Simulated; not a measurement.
# Ag₃Sb: crystal structure

Ag₃Sb (space group Pm3̄m, No. 221), a = 5.280 Å. The picture shows the structure after relaxing cell and atoms with r²SCAN.

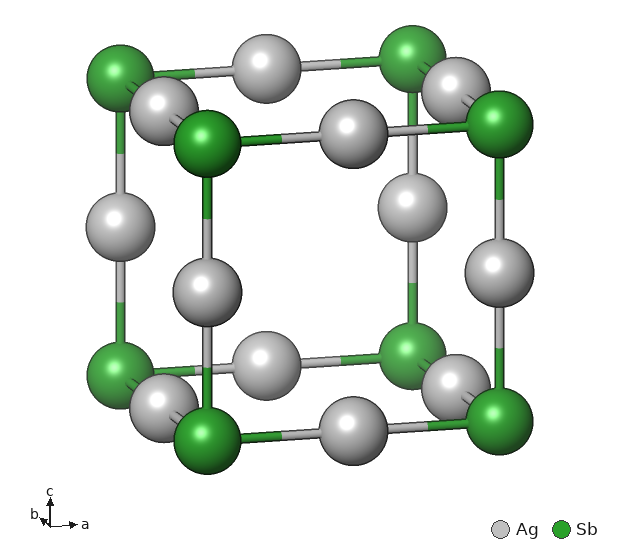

Around each Ag lie two Sb, in a straight line, 2.64 Å away. Each Sb is bound to six Ag. Taken together, the bonds run through the whole crystal in three dimensions.

With 1 formula unit in a cell of 147.2 Å³ the density is 5.03 g/cm³. This arrangement was built for the calculation; it isn't taken from a measured crystal.

The run (cell relaxation, r2SCAN, Ag3Sb, 4 atoms, k-mesh 6×6×6, cutoff 500 eV) took 11 s on 4 threads of Arm Neoverse V2, shared host.
